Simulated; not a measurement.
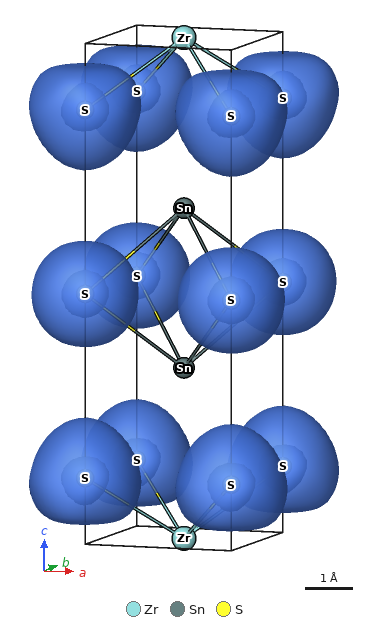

Figure. ZrSn$_{2}$S$_{3}$. Isosurface of the ELF at 0.65 (blue), seen slightly off an axis. Only the valence region is drawn (cores and ρ < 0.01 e/Å³ removed). Sticks mark near contacts.

Space group P4/mmm; a structure generated by program, which may or may not match a known phase.

These are results of DFT PBE, scalar-relativistic, plane waves, PAW, not measurements.

Core electrons are frozen (PAW), and the valence fields are smoothed inside the atomic spheres.

What do the ELF domains correspond to?

Answer. The surface consists of three regions wrapped around S (the valence shell of each), counted in one cell of 6 atoms. Any copies at cell faces, edges or corners count once.

Values along some short contacts:
Zr–S (2.78 Å): the ELF peaks at about 0.85 in the valence shell of S, 0.8 Å from its nucleus, and is about 0.30 at the midpoint. Sn–S (2.94 Å): the ELF peaks at about 0.85 in the valence shell of S, 0.8 Å from its nucleus, and drops to about 0.25 between the two atoms.

The PBE cell relaxation behind this (6 atoms in its input) took 68 s of wall time on one thread of Intel Xeon Platinum 8375C (Ice Lake), with a peak memory of 0.65 GiB. The host was shared with other jobs. The program was a development build.
